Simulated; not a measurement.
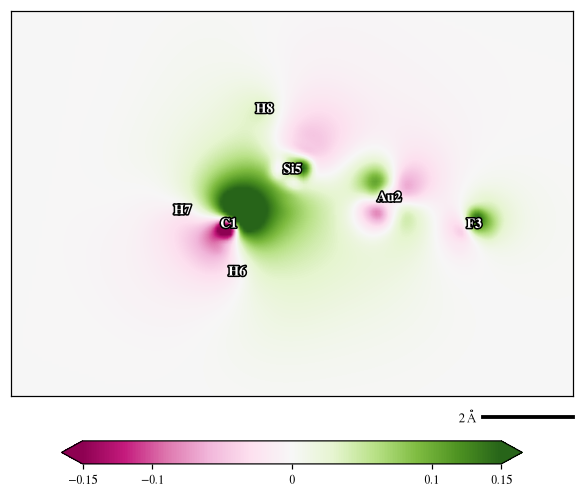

CH4AuFOSi. One frontier orbital on the plane of atoms C1, Si5 and Au2 (values in Å⁻³ᐟ²; the overall sign is arbitrary).

Geometry: B3LYP-D3(BJ)/def2-SVP; core potentials replace the inner electrons of Au.

Theory: isolated molecule in a Gaussian basis; Kohn-Sham density functional theory, functional PBE0.

```xyz
9

C    -0.1309    0.4432   -1.0350
Au   -1.8368   -2.5216   -2.2333
F    -1.9303   -4.2096   -3.2491
O    -0.9625    0.9170   -2.1938
Si   -1.6950   -0.5877   -1.1257
H     0.8237    0.0231   -1.3713
H    -0.0064    1.2831   -0.3437
H    -2.7041    0.1960   -0.3579
H    -0.5899    0.6146   -3.0390
```

Q: Which orbital is it: HOMO or LUMO?

A: The LUMO, at −2.16 eV. By Hirshfeld shares it lies mainly on Si5 (about 50 %), Au2 (about 20 %), O4 (about 10 %) and H9 (about 10 %).

Time and hardware: the run behind this (9 atoms in its input) took 10 s on 2 threads of Arm Neoverse V1. The host was shared with other jobs. The program was a development build.
